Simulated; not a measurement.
# The W2CS2 MXene monolayer under a gate

How does the W2CS2 MXene monolayer take up charge from its gate?

Calculated with an electronic-structure code; plane-wave DFT, PBEsol-D3(BJ), built-in PAW, in the first sound run; inputs show where later runs differ.

## Step 1: The starting structure

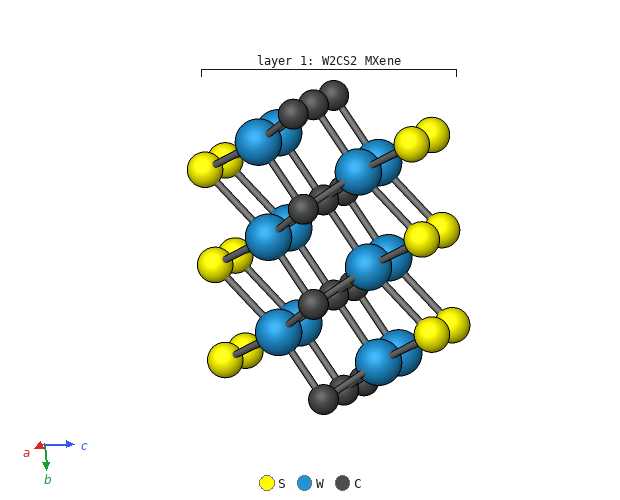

The starting structure, seen from the side, with the c axis across the page (sulfur yellow, tungsten blue, carbon dark grey). 2×3×1 cells are drawn. Some periodic images of atoms are drawn too.

The cell holds 5 atoms: 2 S, 2 W and 1 C. Its edges and angles: a = 3.125 Å, b = 3.125 Å, c = 42.950 Å, α = 90.0°, β = 90.0°, γ = 120.0°. Vacuum lies along c.

As a file:

```cif
data_structure
_symmetry_space_group_name_H-M 'P 1'
_symmetry_Int_Tables_number 1
_cell_length_a 3.1254
_cell_length_b 3.1254
_cell_length_c 42.9501
_cell_angle_alpha 90.000
_cell_angle_beta 90.000
_cell_angle_gamma 120.000
_cell_volume 363.34
loop_
_atom_site_label
_atom_site_type_symbol
_atom_site_fract_x
_atom_site_fract_y
_atom_site_fract_z
_atom_site_occupancy
S1 S 0.33333 0.66667 0.43073 1
W2 W 0.66667 0.33333 0.47129 1
C3 C 0.00000 0.00000 0.50000 1
W4 W 0.33333 0.66667 0.52871 1
S5 S 0.66667 0.33333 0.56927 1
```

## Step 2: Relaxing the slab

The starting cell is a guess, so the in-plane lattice and the atoms are relaxed first, with the slab cut off from its images along the normal.

File input.yaml:

```yaml
crystal:
  lattice:
    - [3.125408, 0.0, 0.0]
    - [-1.562704, 2.7066827252, 0.0]
    - [0.0, 0.0, 42.9500848997]
  atoms:
    - { symbol: S, position: [0.3333333333, 0.6666666667, 0.4307325595] }
    - { symbol: W, position: [0.6666666667, 0.3333333333, 0.4712875368] }
    - { symbol: C, position: [0.0, 0.0, 0.5] }
    - { symbol: W, position: [0.3333333333, 0.6666666667, 0.5287124632] }
    - { symbol: S, position: [0.6666666667, 0.3333333333, 0.5692674405] }
  periodic: [true, true, false]
kpoints:
  mp_grid: { grid: [12, 12, 1] }
hamiltonian:
  xc: pbesol
  dispersion: d3bj
scf:
  occupations: { method: fermi_dirac, width: 0.05 }
  convergence: { dr2_threshold: 1.0e-09 }
relax:
  f_tol: 0.004
  max_steps: 90
  cell: {}
output:
  write_potential: true
  write_density: true
  volumetric_format: npy
```

On the command line:

```
$ dft run input.yaml --threads 4 --pin off --max-ram 6144MiB --backend cpu --events-out ev --progress --plain --runs-dir out
```

Numbers of over 12 decimals in the logs are rounded to 6 here.

The log of the run:

```text
Warning: relax.cell: scf.convergence.dr2_threshold = 1e-9 eV is looser than the 1.96536856803e-10 eV advised for a relaxation that steers and ends on the stress (1e-10 eV for each atom of the cell: 5, times the square of relax.cell.stress_2d_tol = 0.05 N/m over 16.0 Å (the atoms' height at the walk's start and 5 Å past either face), 3.135e-2 GPa, over a crystal's default 0.05). What an SCF threshold leaves in a stress goes as its square root, and in the free energy as the threshold itself, and one threshold admits the most on a small cell: [figures from the program's tests cut] Set scf.convergence.dr2_threshold to 1.96536856803e-10 eV or tighter. [rest of the remark cut]
Engine: dft, x86_64-unknown-linux-gnu
Pseudopotentials: kind: paw
Pseudopotential: S, paw, valence charge 6, recommended cutoff 420 eV (normal), S.paw
Pseudopotential: W, paw, valence charge 14, recommended cutoff 420 eV (normal), W.paw
Pseudopotential: C, paw, valence charge 4, recommended cutoff 420 eV (normal), C.paw
Functional definition: PBEsol
  exchange = pbesol_x
  correlation = pbesol_c
Crystal: 5 atoms, lattice volume = 363.336 Å³
Basis set: ecut = 420 eV, 7067 PW (Γ), exchange–correlation on 48×48×576 points (8 copies of the dense FFT grid, shifted against one another)
Bands: 27, of which v1, the nominal top of the filled ones, is band 22 counted from 1 (21 counted from 0)
Symmetry: 12 space group operations
Space group: P-3m1 (ITA 164), of the structure as read, at distance tolerance 7.1e-5 Å
k-points: 19 of 144
Non-local potential: S, projectors of the file, l = 0: 2, l = 1: 2, l = 2: 2
Non-local potential: W, projectors of the file, l = 0: 3, l = 1: 2, l = 2: 2, l = 3: 1
Non-local potential: C, projectors of the file, l = 0: 2, l = 1: 2, l = 2: 1
PAW form: soft (Blöchl's): semilocal exchange-correlation on the pseudo side does not see the compensation charge
PAW frozen core: S, regenerated for the run's functional, and the local potential with it (the file was generated under x = pbe(κ = 0.804, μ = 0.219515), c = pbe(β = 0.066725))
PAW frozen core: W, regenerated for the run's functional, and the local potential with it (the file was generated under x = pbe(κ = 0.804, μ = 0.219515), c = pbe(β = 0.066725))
PAW frozen core: C, regenerated for the run's functional, and the local potential with it (the file was generated under x = pbe(κ = 0.804, μ = 0.219515), c = pbe(β = 0.066725))
PAW one-centre angular grid: S, 110 points (default); XC on 64 Gauss nodes
PAW one-centre angular grid: W, 590 points (default); XC on 64 Gauss nodes
PAW one-centre angular grid: C, 110 points (default); XC on 64 Gauss nodes
Initial density: superposition of atomic densities (neutral atoms: chi_scale 0, normalization atom), corrected by the library's trained network
Initial wavefunctions: pseudopotential atomic-orbital guess
Functional: x = pbesol(κ = 0.804, μ = 0.123457), c = pbesol(β = 0.046)
SCF iter   1: F=—  HF=-22532.364762 eV  |F-HF|=—  |Δ(HF+E_count)|=         —  Δρ=3.45e-3  dr2=5.79e-2  ethr=1.77e-3  ⟨swp⟩=15.6  Hψ=4180  notcnv=0
preconditioner: auto → LDOS  [metal: Δε(μ)=0.040 eV  Ē_g=7.641 eV  σ=0.050 eV  W_gap=0.20  n_scr=26 (ndim 8)  ℏωp=10.3 eV  f_vac=0.772  D(μ)=3.07/eV (n_scr^D=16)  β→1.0]
SCF iter   2: F=—  HF=-22532.359659 eV  |F-HF|=—  |Δ(HF+E_count)|=   5.10e-3  Δρ=1.11e-3  dr2=5.73e-3  ethr=1.32e-4  ⟨swp⟩=3.1  Hψ=1480  notcnv=0
SCF iter   3: F=—  HF=-22532.358909 eV  |F-HF|=—  |Δ(HF+E_count)|=   7.50e-4  Δρ=3.12e-4  dr2=7.03e-4  ethr=1.30e-5  ⟨swp⟩=3.7  Hψ=1361  notcnv=0
SCF iter   4: F=—  HF=-22532.358745 eV  |F-HF|=—  |Δ(HF+E_count)|=   1.64e-4  Δρ=6.81e-5  dr2=3.16e-5  ethr=1.60e-6  ⟨swp⟩=3.4  Hψ=1251  notcnv=0
SCF iter   5: F=—  HF=-22532.358813 eV  |F-HF|=—  |Δ(HF+E_count)|=   6.81e-5  Δρ=1.78e-5  dr2=9.28e-7  ethr=7.18e-8  ⟨swp⟩=3.5  Hψ=1171  notcnv=0
SCF iter   6: F=—  HF=-22532.358808 eV  |F-HF|=—  |Δ(HF+E_count)|=   4.55e-6  Δρ=4.14e-6  dr2=3.84e-8  ethr=2.11e-9  ⟨swp⟩=3.5  Hψ=1241  notcnv=0
SCF iter   7: F=—  HF=-22532.358809 eV  |F-HF|=—  |Δ(HF+E_count)|=   5.48e-7  Δρ=8.34e-7  dr2=2.18e-9  ethr=8.72e-11  ⟨swp⟩=3.6  Hψ=1309  notcnv=0
SCF iter   8: F=-22532.358809 eV  HF=-22532.358809 eV  |F-HF|=6.51e-9  |Δ(HF+E_count)|=   3.08e-8  Δρ=1.96e-7  dr2=1.09e-10  ethr=2.27e-12  ⟨swp⟩=14.7  Hψ=5178  notcnv=0
SCF 1 converged in 8 iterations: F = -22532.358809 eV  dr2 = 1.09e-10
  greatest PAW one-centre occupation: 1.000 electrons in one spin orbital (limit 2), on the W atom at site 3 (counted from 0), in its partial waves of l = 0
relax step   1: F+E_penalty+E_count = -22532.35880892 eV  Δ(F+E_penalty+E_count) = +0.000e0 eV  max|allowed force component| = 1.605e0 eV/Å  Δτ_max = 0.0000 Å  P = -7.863 N/m  Ω = 363.336 Å³  fix = [c, alpha, beta]  reactions: c -0.000 N/m  (8 SCF iters, accepted)
Crystal: 5 atoms, lattice volume = 361.220 Å³
Basis set: ecut = 420 eV, 7031 PW (Γ), exchange–correlation on 48×48×576 points (8 copies of the dense FFT grid, shifted against one another)
Initial density: handed on by an earlier stage of this run
Initial wavefunctions: those handed on with the density
iter 1 solved again at ethr=7.08e-4 eV; its pass at ethr=3.10e-3 eV (dr2=3.12e-1 eV) is discarded
SCF iter   1: F=—  HF=-22532.771225 eV  |F-HF|=—  |Δ(HF+E_count)|=         —  Δρ=6.69e-3  dr2=3.19e-1  ethr=7.08e-4  ⟨swp⟩=2.2  Hψ=5096  notcnv=0
preconditioner: auto → LDOS  [insulator: Δε(μ)=0.159 eV  Ē_g=8.116 eV  σ=0.050 eV  W_gap=0.59  n_scr=26 (ndim 8)  ℏωp=10.3 eV  f_vac=0.784  D(μ)=1.84/eV (n_scr^D=12)  ε∞_Penn≈2.6  β→1.0]
SCF iter   2: F=—  HF=-22532.752627 eV  |F-HF|=—  |Δ(HF+E_count)|=   1.86e-2  Δρ=3.60e-3  dr2=2.28e-1  ethr=7.08e-4  ⟨swp⟩=4.1  Hψ=1128  notcnv=0
SCF iter   3: F=—  HF=-22532.724391 eV  |F-HF|=—  |Δ(HF+E_count)|=   2.82e-2  Δρ=4.64e-4  dr2=1.18e-3  ethr=5.19e-4  ⟨swp⟩=3.4  Hψ=976  notcnv=0
SCF iter   4: F=—  HF=-22532.725940 eV  |F-HF|=—  |Δ(HF+E_count)|=   1.55e-3  Δρ=3.80e-4  dr2=7.08e-4  ethr=2.68e-6  ⟨swp⟩=4.6  Hψ=1523  notcnv=0
SCF iter   5: F=—  HF=-22532.725782 eV  |F-HF|=—  |Δ(HF+E_count)|=   1.58e-4  Δρ=7.30e-5  dr2=2.15e-5  ethr=1.61e-6  ⟨swp⟩=3.1  Hψ=970  notcnv=0
SCF iter   6: F=—  HF=-22532.725753 eV  |F-HF|=—  |Δ(HF+E_count)|=   2.98e-5  Δρ=4.23e-5  dr2=1.15e-5  ethr=4.89e-8  ⟨swp⟩=3.4  Hψ=1269  notcnv=0
SCF iter   7: F=—  HF=-22532.725748 eV  |F-HF|=—  |Δ(HF+E_count)|=   4.31e-6  Δρ=1.14e-5  dr2=6.50e-7  ethr=2.62e-8  ⟨swp⟩=3.5  Hψ=988  notcnv=0
SCF iter   8: F=—  HF=-22532.725743 eV  |F-HF|=—  |Δ(HF+E_count)|=   5.22e-6  Δρ=2.49e-6  dr2=3.45e-8  ethr=1.48e-9  ⟨swp⟩=3.4  Hψ=1234  notcnv=0
[...]
preconditioner: auto → LDOS  [metal: Δε(μ)=0.031 eV  Ē_g=8.223 eV  σ=0.050 eV  W_gap=0.15  n_scr=24 (ndim 8)  ℏωp=10.0 eV  f_vac=0.794  D(μ)=2.86/eV (n_scr^D=14)  β→1.0]
SCF iter   2: F=—  HF=-22532.760176 eV  |F-HF|=—  |Δ(HF+E_count)|=   3.90e-2  Δρ=1.30e-3  dr2=3.81e-3  ethr=5.60e-4  ⟨swp⟩=3.5  Hψ=889  notcnv=0
SCF iter   3: F=—  HF=-22532.762716 eV  |F-HF|=—  |Δ(HF+E_count)|=   2.54e-3  Δρ=2.75e-4  dr2=2.69e-4  ethr=8.66e-6  ⟨swp⟩=3.5  Hψ=1300  notcnv=0
SCF iter   4: F=—  HF=-22532.763067 eV  |F-HF|=—  |Δ(HF+E_count)|=   3.51e-4  Δρ=1.08e-4  dr2=1.03e-4  ethr=6.12e-7  ⟨swp⟩=4.2  Hψ=1420  notcnv=0
SCF iter   5: F=—  HF=-22532.763057 eV  |F-HF|=—  |Δ(HF+E_count)|=   1.00e-5  Δρ=3.89e-5  dr2=7.21e-6  ethr=2.35e-7  ⟨swp⟩=3.6  Hψ=1079  notcnv=0
SCF iter   6: F=—  HF=-22532.763024 eV  |F-HF|=—  |Δ(HF+E_count)|=   3.38e-5  Δρ=1.23e-5  dr2=7.77e-7  ethr=1.64e-8  ⟨swp⟩=3.6  Hψ=1139  notcnv=0
SCF iter   7: F=—  HF=-22532.763013 eV  |F-HF|=—  |Δ(HF+E_count)|=   1.05e-5  Δρ=2.52e-6  dr2=3.07e-8  ethr=1.77e-9  ⟨swp⟩=3.3  Hψ=1177  notcnv=0
SCF iter   8: F=—  HF=-22532.763013 eV  |F-HF|=—  |Δ(HF+E_count)|=   4.72e-8  Δρ=4.09e-7  dr2=1.02e-9  ethr=6.99e-11  ⟨swp⟩=3.6  Hψ=1287  notcnv=0
SCF iter   9: F=-22532.763013 eV  HF=-22532.763013 eV  |F-HF|=1.68e-9  |Δ(HF+E_count)|=   1.79e-8  Δρ=1.03e-7  dr2=4.27e-11  ethr=2.27e-12  ⟨swp⟩=14.4  Hψ=4988  notcnv=0
SCF 3 converged in 9 iterations: F = -22532.763013 eV  dr2 = 4.27e-11
relax step   3: F+E_penalty+E_count = -22532.76301311 eV  Δ(F+E_penalty+E_count) = -3.727e-2 eV  max|allowed force component| = 1.038e0 eV/Å  Δτ_max = 0.1953 Å  P = +6.071 N/m  Ω = 384.214 Å³  energy of the carried Pulay correction = -2.762e-3 eV  fix = [c, alpha, beta]  reactions: c +0.000 N/m  (9 SCF iters, accepted)
[...]
relax step   4: F+E_penalty+E_count = -22532.89637950 eV  Δ(F+E_penalty+E_count) = -1.334e-1 eV  max|allowed force component| = 2.232e-1 eV/Å  Δτ_max = 0.1084 Å  P = -0.437 N/m  Ω = 381.834 Å³  energy of the carried Pulay correction = -2.455e-3 eV  fix = [c, alpha, beta]  reactions: c -0.000 N/m  (9 SCF iters, accepted)
[...]
relax step   5: F+E_penalty+E_count = -22532.89768316 eV  Δ(F+E_penalty+E_count) = -1.304e-3 eV  max|allowed force component| = 2.434e-2 eV/Å  Δτ_max = 0.0053 Å  P = -0.100 N/m  Ω = 381.653 Å³  energy of the carried Pulay correction = -2.432e-3 eV  fix = [c, alpha, beta]  reactions: c -0.000 N/m  (6 SCF iters, accepted)
[...]
relax step   6: F+E_penalty+E_count = -22532.89776475 eV  Δ(F+E_penalty+E_count) = -8.159e-5 eV  max|allowed force component| = 9.220e-4 eV/Å  Δτ_max = 0.0015 Å  P = +0.002 N/m  Ω = 381.333 Å³  energy of the carried Pulay correction = -2.390e-3 eV  fix = [c, alpha, beta]  reactions: c +0.000 N/m  (5 SCF iters, accepted)
Initial wavefunctions: pseudopotential atomic-orbital guess (no wavefunctions were taken with the density)
iter 1 solved again at ethr=3.37e-7 eV; its pass at ethr=3.10e-3 eV (dr2=1.48e-4 eV) is discarded
SCF iter   1: F=—  HF=-22532.899932 eV  |F-HF|=—  |Δ(HF+E_count)|=         —  Δρ=9.63e-5  dr2=3.74e-6  ethr=3.37e-7  ⟨swp⟩=6.8  Hψ=7048  notcnv=0
SCF iter   2: F=—  HF=-22532.900869 eV  |F-HF|=—  |Δ(HF+E_count)|=   9.37e-4  Δρ=1.70e-5  dr2=1.36e-6  ethr=8.50e-9  ⟨swp⟩=3.9  Hψ=1393  notcnv=0
SCF iter   3: F=—  HF=-22532.900864 eV  |F-HF|=—  |Δ(HF+E_count)|=   4.52e-6  Δρ=6.44e-6  dr2=2.20e-7  ethr=3.10e-9  ⟨swp⟩=3.3  Hψ=1039  notcnv=0
SCF iter   4: F=—  HF=-22532.900868 eV  |F-HF|=—  |Δ(HF+E_count)|=   3.88e-6  Δρ=1.69e-6  dr2=1.22e-8  ethr=5.00e-10  ⟨swp⟩=3.1  Hψ=1131  notcnv=0
SCF iter   5: F=-22532.900868 eV  HF=-22532.900868 eV  |F-HF|=6.11e-8  |Δ(HF+E_count)|=   4.91e-7  Δρ=2.77e-7  dr2=3.73e-10  ethr=2.27e-12  ⟨swp⟩=16.5  Hψ=6256  notcnv=0
SCF 7 converged in 5 iterations: F = -22532.900868 eV  dr2 = 3.73e-10
relax step   7: F+E_penalty+E_count = -22532.90086847 eV  Δ(F+E_penalty+E_count) = -3.104e-3 eV  max|allowed force component| = 6.347e-4 eV/Å  Δτ_max = 0.0000 Å  P = +0.050 N/m  Ω = 381.333 Å³  fix = [c, alpha, beta]  reactions: c +0.000 N/m  stress off target by 4.96e-2 N/m on what of the cell is left free  SCF on the basis re-selected at this cell (its energy is not comparable with the rows above)  (5 SCF iters)
basis re-selected at this cell: Δ(F+E_penalty+E_count) = -3.104e-3 eV, ΔP = +0.048 N/m vs the last step (what re-selecting the basis moved, of the pressure what is left beyond the Pulay correction that the steps carried, after the strain that the cell walked since its last selection, with what the two solves' SCF thresholds leave and, on support functions, any second-order correction that the steps lacked; it is no m [...]
WARN: The input density's exchange-correlation potential varies sharply where the density is thin. Do not read a vacuum level from v_tot or v_xc, or from such a field of the output density. On a cell that repeats whose density bears no net charge and no dipole along the vacuum's axis use v_es (v_loc + v_h of the components); under efield.dipole_correction with no amplitude use v_es + v_field, which holds any external [...]
SCF converged after 5 iterations
Free energy (F): -22532.900868 eV
Harris-Foulkes:  -22532.900868 eV  (|F-HF|=6.11e-8)
Internal energy: -22532.889836 eV  (E = F + TS)
E sigma→0 (E₀):  -22532.895352 eV
Entropy (-TS):   -0.011033 eV (-2.207 meV/atom)
Fermi energy:    -4.971979 eV
--- Per-component energies (eV) ---
  E_band       = -1174.150833
  E_kinetic    = 1210.761206
  E_local      = -174684.264911  (includes V_loc(G=0)·N_el)
  E_nonlocal   = 89.797962
  E_hartree    = 86597.804578
  E_xc         = -773.155778
  E_vxc        = -714.878478  (∫ρ·V_xc dr)
  E_paw        = -18135.754972  (= ΣΔE_a)
  E_vpaw       = -271.175476  (= ΣTr[D̂ρ^β])
  E_aug_tail   = -0.000124  (compensation charges beyond the density's cutoff)
  E_ewald      = 83162.847618
  E_disp       = -1.513996  (pairwise vdW)
  E_core_change = 0.588583  (= ΣΔE_core)
  E_smearing   = -0.011033  (= −TS)
  E_closure    = -0.000000  (closes the sum)
  Σ components = -22532.900868   (vs F -22532.900868, Δ=0.00e0)
--- Forces (eV/Å), atoms counted from 1 ---
  atom   1  S      0.00000000     0.00000000    -0.00063467
  atom   2  W     -0.00000000    -0.00000000     0.00021307
  atom   3  C      0.00000000    -0.00000000     0.00000000
  atom   4  W      0.00000000     0.00000000    -0.00021307
  atom   5  S     -0.00000000    -0.00000000     0.00063467
  max |Σ_I F_I| component: 3.70e-17 eV/Å
--- 2D stress c σ (N/m, compression-positive) ---
        0.049575       0.000000      -0.000000
        0.000000       0.049575      -0.000000
       -0.000000      -0.000000       0.000000
  P = ½ c Tr σ = 0.0496 N/m
--- Band table (eV; the first three rows and the last of 19) ---
  k-point 0: bands = [... 18 lower, -7.5876, -7.5876, -6.3007, -5.5978, -5.5978, -4.3828, -4.3828, -3.8900, ... 1 higher]
  k-point 1: bands = [... 18 lower, -7.8266, -7.4681, -6.6629, -5.5634, -5.4522, -4.3571, -4.1733, -3.4602, ... 1 higher]
  k-point 2: bands = [... 18 lower, -7.8205, -7.6124, -7.2871, -5.6432, -5.2199, -4.1909, -3.5670, -3.5418, ... 1 higher]
  k-point 18: bands = [... 18 lower, -9.3580, -9.3580, -5.7672, -5.7672, -5.5684, -3.3288, -3.3288, -2.7616, ... 1 higher]
  the weakly bound empty levels are not read free of the cell's end (no_gap_told)
--- Relaxed structure (6 steps of the walk, 6 accepted, 1 SCFs on fresh bases) ---
  F+E_penalty+E_count = -22532.90086847 eV   max|allowed force component| = 6.347e-4 eV/Å   (the final SCF, on the basis selected at the relaxed cell)
  cell:  # Å, volume = 381.3330 Å³
    - [3.201878, 0.0, 0]
    - [-1.600939, 2.772908, 0]
    - [0, 0, 42.9500848997]
  atoms:
    - { symbol: S, position: [0.333333, 0.666667, 0.437298] }
    - { symbol: W, position: [0.666667, 0.333333, 0.475044] }
    - { symbol: C, position: [0, 0, 0.500000] }
    - { symbol: W, position: [0.333333, 0.666667, 0.524956] }
    - { symbol: S, position: [0.666667, 0.333333, 0.562702] }
```

Run time: 18 s. Hardware: 4 threads of Intel Xeon Platinum 8488C (Sapphire Rapids), shared host; peak memory 0.89 GiB.

Relaxation path:

```csv
step,energy less that of the first step (eV),largest force component (eV/Å),volume (Å³)
1,0.0000,1.6050,363.34
2,-0.3669,1.4150,361.22
3,-0.4042,1.0378,384.21
4,-0.5376,0.2232,381.83
5,-0.5389,0.0243,381.65
6,-0.5390,0.0009,381.33
7*,-0.5421,0.0006,381.33
```

Relaxation steps marked * repeat the geometry before them on a plane-wave basis chosen anew for their cell, so energy and pressure can jump there.

The run keeps the 12 symmetry operations that it works with, so distortions that break them were not tested.

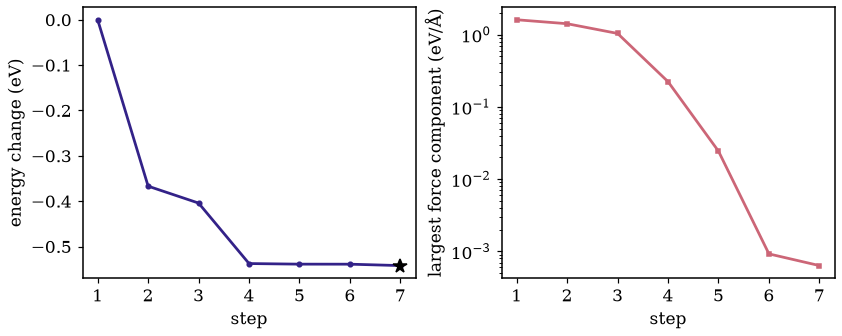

Energy and largest force along the relaxation. Stars mark steps on a basis chosen anew.

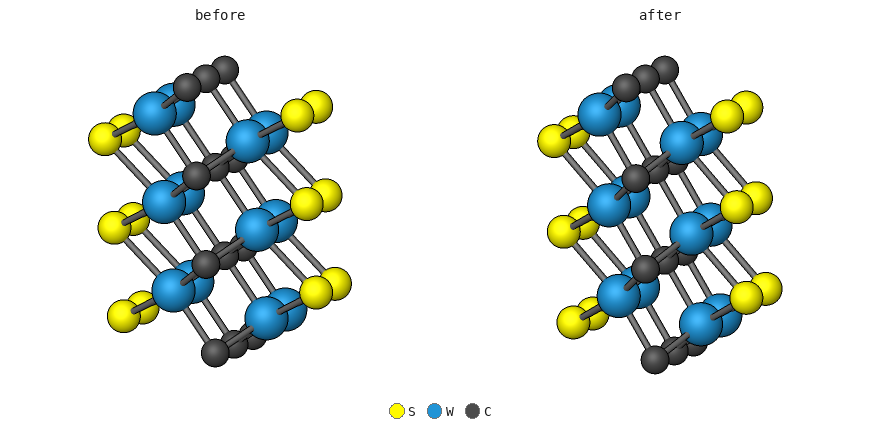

The structure before and after the relaxation, drawn at the same scale.

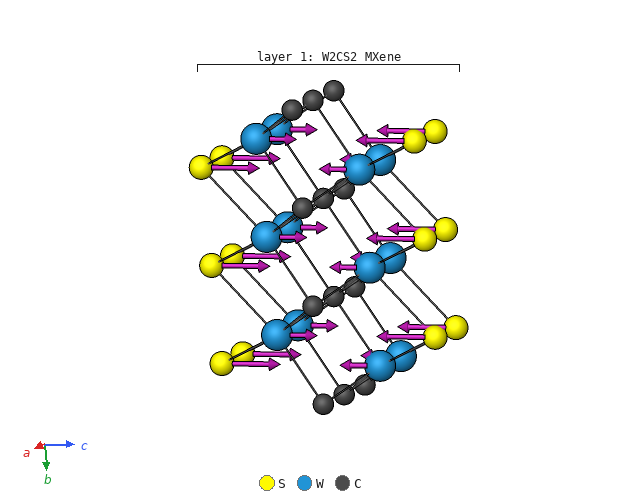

Displacements in the relaxation, exaggerated, measured against the changing cell; the longest in the cell stands for 0.28 Å. 2×3×1 cells are drawn. Some periodic images of atoms are drawn too.

```csv
cell as run,before,after,change
a (Å),3.125,3.202,+2.4 %
b (Å),3.125,3.202,+2.4 %
```

The atoms that moved most (Å, along periodic axes as changes of fractional coordinates times the final cell, across vacuum about the mean position):

```csv
atom,dx,dy,dz,length
S5,0.000,0.000,-0.282,0.282
S1,0.000,0.000,0.282,0.282
W4,0.000,0.000,-0.161,0.161
W2,0.000,0.000,0.161,0.161
```

The relaxed structure:

```xyz
5
Lattice="3.2019 0.0000 0.0000 -1.6009 2.7729 0.0000 0.0000 0.0000 42.9501" Properties=species:S:1:pos:R:3
S     0.0000    1.8486   18.7820
W     1.6009    0.9243   20.4032
C     0.0000    0.0000   21.4750
W     0.0000    1.8486   22.5469
S     1.6009    0.9243   24.1681
```

Numbers from this step:

```yaml
energy_at_zero_smearing: -22532.8954 eV
```

The lattice constant a goes from 3.125 to 3.202 Å.

(Part 1 of 4 ends here.)

[Logs are printed without paths, hosts, clocks, repeated set-up lines and the standing remarks that a program may print on its own settings, such as how far it seeks lower states.]

[Hosts, paths, dates, database ids (printed as entryN), source tags and the programs' standing remarks are cut or masked in the printed files.]

[Maps of the electrostatic potential energy from the program leave out the sawtooth potential of an applied field or a dipole correction, so their vacuum need not be flat; planar profiles and work functions include it.]
